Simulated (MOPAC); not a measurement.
# PM7 run of BNH3Cl (SMILES NBCl)

Aim: a structure relaxation of BNH3Cl. 

Program for the calculation: MOPAC 23.2.5.

2 further runs of the same task are left out: 2 set aside as unsound or not needed.

**1. Starting point**

BNH3Cl has 6 atoms, charge 0, and is taken as a singlet. SMILES: `NBCl`. All atoms were displaced at random from a relaxed shape. The run starts from this shape.

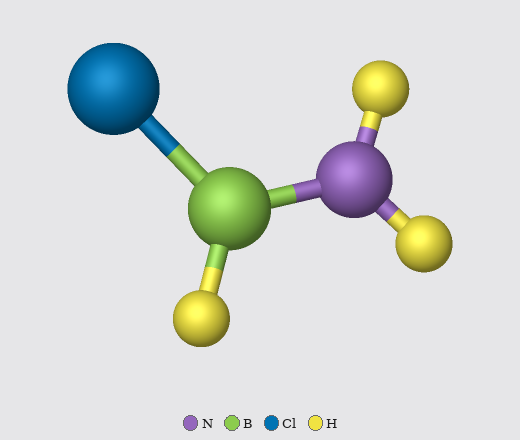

The structure, seen from a chosen angle (nitrogen purple, boron green, chlorine blue, hydrogen yellow).

**2. A structure relaxation at PM7**

calc.mop

```
PM7 MULLIK GNORM=0.01 DISP GRADIENTS CYCLES=300 THREADS=1 AUX(PRECISION=6)
optimise of BClH3N
NBCl
N     -0.396470 +1    -0.017947 +1    -0.657840 +1
B      0.366446 +1    -0.146756 +1     0.493156 +1
Cl     0.532894 +1     1.202323 +1     1.605095 +1
H     -0.506724 +1    -0.746565 +1    -1.331532 +1
H     -0.879372 +1     0.853422 +1    -0.876668 +1
H      0.938524 +1    -1.207348 +1     0.718388 +1
```

Started as:

```bash
mopac calc.mop
```

calc.out:

```text
MOPAC v23.2.5
PM7 CALCULATION RESULTS

 *  PM7        - The PM7 Hamiltonian to be used
 *  THREADS=1  - MULTI-THREADING NOT USED
 *  CYCLES=    - DO A MAXIMUM OF 300 STEPS
 *  GNORM      - EXIT WHEN GRADIENT NORM DROPS BELOW 0.010
 *  AUX        - OUTPUT AUXILIARY INFORMATION
 *  GRADIENTS  - ALL GRADIENTS TO BE PRINTED
 *  DISP       - PRINT DISPERSION AND HYDROGEN BOND ENERGIES
 *  MULLIK     - THE MULLIKEN ANALYSIS TO BE PERFORMED
PM7 MULLIK GNORM=0.01 DISP GRADIENTS CYCLES=300 THREADS=1 AUX(PRECISION=6)
 optimise of BClH3N
 NBCl
   ATOM   CHEMICAL          X               Y               Z
  NUMBER   SYMBOL      (ANGSTROMS)     (ANGSTROMS)     (ANGSTROMS)

     1       N         -0.39647000  *  -0.01794700  *  -0.65784000  *
     2       B          0.36644600  *  -0.14675600  *   0.49315600  *
     3      Cl          0.53289400  *   1.20232300  *   1.60509500  *
     4       H         -0.50672400  *  -0.74656500  *  -1.33153200  *
     5       H         -0.87937200  *   0.85342200  *  -0.87666800  *
     6       H          0.93852400  *  -1.20734800  *   0.71838800  *

          CARTESIAN COORDINATES

    NO.       ATOM           X           Y           Z

     1         N         -0.3965     -0.0179     -0.6578
     2         B          0.3664     -0.1468      0.4932
     3        Cl          0.5329      1.2023      1.6051
     4         H         -0.5067     -0.7466     -1.3315
     5         H         -0.8794      0.8534     -0.8767
     6         H          0.9385     -1.2073      0.7184

           Empirical Formula: H3 N B Cl  =     6 atoms

      MOLECULAR POINT GROUP   :   Cs

      RHF CALCULATION, NO. OF DOUBLY OCCUPIED LEVELS = 9

          Geometry optimization using EF

          DIAGONAL MATRIX USED AS START HESSIAN

 CYCLE:     1 TIME:   0.000 TIME LEFT:  2.00D  GRAD.:    31.292 HEAT: -56.52561
 CYCLE:     2 TIME:   0.008 TIME LEFT:  2.00D  GRAD.:    26.137 HEAT: -56.94941
 CYCLE:     3 TIME:   0.000 TIME LEFT:  2.00D  GRAD.:    34.263 HEAT: -56.95640
 CYCLE:     4 TIME:   0.000 TIME LEFT:  2.00D  GRAD.:    17.452 HEAT: -57.26568
 CYCLE:     5 TIME:   0.000 TIME LEFT:  2.00D  GRAD.:     8.017 HEAT: -57.39576
 CYCLE:     6 TIME:   0.000 TIME LEFT:  2.00D  GRAD.:     9.472 HEAT: -57.41148
 CYCLE:     7 TIME:   0.000 TIME LEFT:  2.00D  GRAD.:     4.733 HEAT: -57.46168
 CYCLE:     8 TIME:   0.000 TIME LEFT:  2.00D  GRAD.:     2.145 HEAT: -57.47689
 CYCLE:     9 TIME:   0.000 TIME LEFT:  2.00D  GRAD.:     1.553 HEAT: -57.48813
 CYCLE:    10 TIME:   0.000 TIME LEFT:  2.00D  GRAD.:     1.178 HEAT: -57.49200
 CYCLE:    11 TIME:   0.000 TIME LEFT:  2.00D  GRAD.:     0.868 HEAT: -57.49390
 CYCLE:    12 TIME:   0.000 TIME LEFT:  2.00D  GRAD.:     0.620 HEAT: -57.49489
 CYCLE:    13 TIME:   0.000 TIME LEFT:  2.00D  GRAD.:     0.342 HEAT: -57.49539
 CYCLE:    14 TIME:   0.008 TIME LEFT:  2.00D  GRAD.:     0.127 HEAT: -57.49554
 CYCLE:    15 TIME:   0.000 TIME LEFT:  2.00D  GRAD.:     0.074 HEAT: -57.49558
 CYCLE:    16 TIME:   0.000 TIME LEFT:  2.00D  GRAD.:     0.052 HEAT: -57.49558
 CYCLE:    17 TIME:   0.000 TIME LEFT:  2.00D  GRAD.:     0.042 HEAT: -57.49559
 CYCLE:    18 TIME:   0.000 TIME LEFT:  2.00D  GRAD.:     0.023 HEAT: -57.49558
 CYCLE:    19 TIME:   0.000 TIME LEFT:  2.00D  GRAD.:     0.013 HEAT: -57.49558
 CYCLE:    20 TIME:   0.000 TIME LEFT:  2.00D  GRAD.:     0.012 HEAT: -57.49559
 CYCLE:    21 TIME:   0.000 TIME LEFT:  2.00D  GRAD.:     0.013 HEAT: -57.49558
 CYCLE:    22 TIME:   0.000 TIME LEFT:  2.00D  GRAD.:     0.014 HEAT: -57.49558
 CYCLE:    23 TIME:   0.000 TIME LEFT:  2.00D  GRAD.:     0.006 HEAT: -57.49558

     GRADIENT =  0.00645 IS LESS THAN CUTOFF =  0.01000

 -------------------------------------------------------------------------------
 PM7 MULLIK GNORM=0.01 DISP GRADIENTS CYCLES=300 THREADS=1 AUX(PRECISION=6)
 optimise of BClH3N
 NBCl

     GEOMETRY OPTIMISED USING EIGENVECTOR FOLLOWING (EF).
     SCF FIELD WAS ACHIEVED

                              PM7 CALCULATION

          FINAL HEAT OF FORMATION =        -57.49558 KCAL/MOL =    -240.56152 KJ/MOL

          TOTAL ENERGY            =     -12735.82658 KCAL/MOL = ELECTRONIC ENERGY + CORE-CORE REPULSION
          ENERGY OF ATOMS         =      12678.44871 KCAL/MOL
                              SUM =        -57.37787 KCAL/MOL
          DISPERSION ENERGY       =         -0.11771 KCAL/MOL
                              SUM =        -57.49558 KCAL/MOL = FINAL HEAT OF FORMATION

          TOTAL ENERGY            =       -552.27771 EV
          ELECTRONIC ENERGY       =      -1259.13801 EV
          CORE-CORE REPULSION     =        706.86030 EV
          COSMO AREA              =         90.61 SQUARE ANGSTROMS
          COSMO VOLUME            =         73.27 CUBIC ANGSTROMS

          GRADIENT NORM           =          0.00645          =       0.00263 PER ATOM
          IONIZATION POTENTIAL    =         10.644836 EV
          HOMO LUMO ENERGIES (EV) =        -10.645 -0.332
          NO. OF FILLED LEVELS    =          9
          MOLECULAR WEIGHT        =         63.2934         POINT GROUP:  Cs

          MOLECULAR DIMENSIONS (Angstroms)

            Atom       Atom       Distance
            H     4   Cl     3     3.69232
            H     6    H     5     3.04561
            H     4    H     5     0.00022

          SCF CALCULATIONS        =         25

          WALL-CLOCK TIME         =      0.023 SECONDS
          COMPUTATION TIME        =      0.021 SECONDS

       FINAL  POINT  AND  DERIVATIVES

   PARAMETER     ATOM    TYPE            VALUE        GRADIENT
      1          1  N    CARTESIAN X    -0.397661      0.004110  KCAL/ANGSTROM
      2          1  N    CARTESIAN Y    -0.019217     -0.000341  KCAL/ANGSTROM
      3          1  N    CARTESIAN Z    -0.664570     -0.000356  KCAL/ANGSTROM
      4          2  B    CARTESIAN X     0.359527     -0.001303  KCAL/ANGSTROM
      5          2  B    CARTESIAN Y    -0.134446      0.001329  KCAL/ANGSTROM
      6          2  B    CARTESIAN Z     0.478436      0.001115  KCAL/ANGSTROM
      7          3 Cl    CARTESIAN X     0.542988     -0.001472  KCAL/ANGSTROM
      8          3 Cl    CARTESIAN Y     1.191199      0.001991  KCAL/ANGSTROM
      9          3 Cl    CARTESIAN Z     1.618069      0.001448  KCAL/ANGSTROM
     10          4  H    CARTESIAN X    -0.527978     -0.000299  KCAL/ANGSTROM
     11          4  H    CARTESIAN Y    -0.745947      0.000055  KCAL/ANGSTROM
     12          4  H    CARTESIAN Z    -1.337223     -0.001537  KCAL/ANGSTROM
     13          5  H    CARTESIAN X    -0.890411      0.000435  KCAL/ANGSTROM
     14          5  H    CARTESIAN Y     0.813501     -0.002385  KCAL/ANGSTROM
     15          5  H    CARTESIAN Z    -0.925072      0.000097  KCAL/ANGSTROM
     16          6  H    CARTESIAN X     0.938053     -0.001472  KCAL/ANGSTROM
     17          6  H    CARTESIAN Y    -1.137651     -0.000651  KCAL/ANGSTROM
     18          6  H    CARTESIAN Z     0.768830     -0.000768  KCAL/ANGSTROM

   ATOM   CHEMICAL          X               Y               Z
  NUMBER   SYMBOL      (ANGSTROMS)     (ANGSTROMS)     (ANGSTROMS)

     1       N         -0.39766149  *  -0.01921701  *  -0.66457037  *
     2       B          0.35952703  *  -0.13444598  *   0.47843614  *
     3      Cl          0.54298788  *   1.19119905  *   1.61806945  *
     4       H         -0.52797834  *  -0.74594708  *  -1.33722328  *
     5       H         -0.89041125  *   0.81350135  *  -0.92507152  *
     6       H          0.93805310  *  -1.13765094  *   0.76882974  *

                             CARTESIAN COORDINATES

   1    N       -0.397661487    -0.019217006    -0.664570366
   2    B        0.359527030    -0.134445980     0.478436139
   3   Cl        0.542987885     1.191199054     1.618069447
   4    H       -0.527978344    -0.745947077    -1.337223280
   5    H       -0.890411251     0.813501350    -0.925071525
   6    H        0.938053105    -1.137650938     0.768829743

           Empirical Formula: H3 N B Cl  =     6 atoms

      MOLECULAR POINT GROUP   :   Cs

                  EIGENVALUES
 -36.33715 -24.99725 -18.13775 -17.36859 -14.16052 -12.39638 -12.26819 -10.67278
 -10.64484  -0.33230   0.93719   2.48078   4.50872   6.05486   6.22990  71.13482
  71.15465  71.19481  71.40980  71.41141

              NET ATOMIC CHARGES AND DIPOLE CONTRIBUTIONS

  ATOM NO.   TYPE          CHARGE      No. of ELECS.   s-Pop       p-Pop       d-Pop
    1          N          -0.523128        5.5231     1.51740     4.00572
    2          B           0.130741        2.8693     0.68852     2.18074
    3         Cl          -0.230456        7.2305     1.98755     5.23979     0.00311
    4          H           0.277013        0.7230     0.72299
    5          H           0.272470        0.7275     0.72753
    6          H           0.073360        0.9266     0.92664
 DIPOLE           X         Y         Z       TOTAL
 POINT-CHG.    -0.913    -1.683    -2.540     3.181
 HYBRID        -0.591     0.444    -0.667     0.996
 SUM           -1.504    -1.239    -3.206     3.752

          ATOMIC ORBITAL ELECTRON POPULATIONS

     Atom    s        px        py        pz      x^2-y^2     xz        z^2       yz        xy
    1  N   1.51740   1.45326   1.23598   1.31649
    2  B   0.68852   0.63046   0.91633   0.63395
    3 Cl   1.98755   1.93690   1.60354   1.69935   0.00041   0.00057   0.00070   0.00121   0.00022
    4  H   0.72299
    5  H   0.72753
    6  H   0.92664

           MULLIKEN POPULATION ANALYSIS

        MULLIKEN POPULATIONS AND CHARGES

      NO.  ATOM   POPULATION      CHARGE
        1    N     5.816199     -0.816199
        2    B     2.798048      0.201952
        3   Cl     7.135081     -0.135081
        4    H     0.655998      0.344002
        5    H     0.671407      0.328593
        6    H     0.923266      0.076734

 *                    *
 * JOB ENDED NORMALLY *
 *                    *

 TOTAL JOB TIME:             0.02 SECONDS

 == MOPAC DONE ==
```

Wall time 0.04 s (1 thread of Intel Xeon 6975P-C (Granite Rapids), shared host).

The path in brief:

| step | energy from the first frame kept (eV) | largest force (eV/Å) |
| --- | --- | --- |
| 0 | 0.0000 | 0.7730 |
| 1 | -0.0184 | 0.7831 |
| 2 | -0.0187 | 0.9515 |
| 3 | -0.0321 | 0.3965 |
| 4 | -0.0377 | 0.2212 |
| 5 | -0.0384 | 0.2758 |
| 6 | -0.0406 | 0.1192 |
| 7 | -0.0413 | 0.0467 |
| 8 | -0.0417 | 0.0407 |
| 9 | -0.0419 | 0.0330 |
| 10 | -0.0420 | 0.0227 |
| 11 | -0.0420 | 0.0181 |
| 12 | -0.0421 | 0.0102 |
| 13 | -0.0421 | 0.0034 |
| 14 | -0.0421 | 0.0022 |
| 15 | -0.0421 | 0.0014 |
| 16 | -0.0421 | 0.0010 |
| 17 | -0.0421 | 0.0006 |
| 18 | -0.0421 | 0.0003 |
| 19 | -0.0421 | 0.0003 |
| 20 | -0.0421 | 0.0003 |
| 21 | -0.0421 | 0.0004 |
| 22 | -0.0421 | 0.0002 |

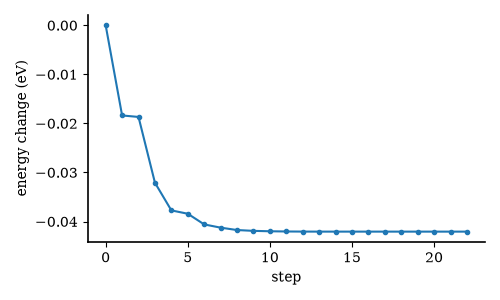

Energy along the run.

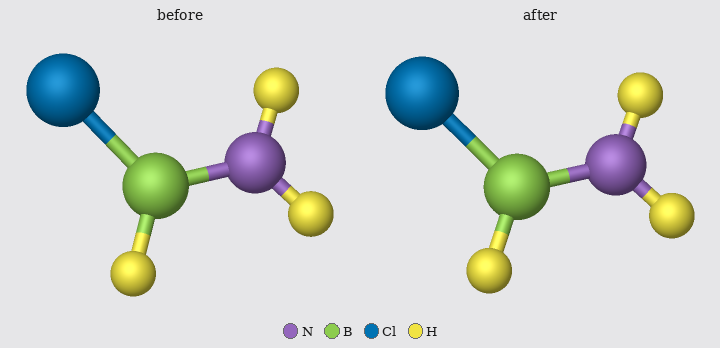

Before and after, at one scale.

After the run. Bond lengths: N1–B2 1.376 Å, B2–Cl3 1.758 Å, N1–H4 0.999 Å, N1–H5 1.002 Å, B2–H6 1.194 Å. Angles: N1–B2–Cl3 122.2°, N1–B2–H6 122.6°, Cl3–B2–H6 115.2°, B2–N1–H4 124.8°, B2–N1–H5 123.8°, H4–N1–H5 111.4°.

**3. Outcome**

Level: PM7.

```
               quantity           value
total energy at the end    -20.29583 Eh
          dipole moment          3.75 D
            HOMO energy       -10.64 eV
            LUMO energy        -0.33 eV
          HOMO–LUMO gap        10.31 eV
      dispersion energy    -0.49 kJ/mol
      heat of formation  -57.5 kcal/mol
```

**Reading.** At the final geometry: Bond lengths: N1–B2 1.376 Å, B2–Cl3 1.758 Å, N1–H4 0.999 Å, N1–H5 1.002 Å, B2–H6 1.194 Å. Angles: N1–B2–Cl3 122.2°, N1–B2–H6 122.6°, Cl3–B2–H6 115.2°, B2–N1–H4 124.8°, B2–N1–H5 123.8°, H4–N1–H5 111.4°. The optimisation took 22 steps and changed the energy by -0.042 eV. Mulliken charges run from -0.82 on N1 to +0.34 on H4.
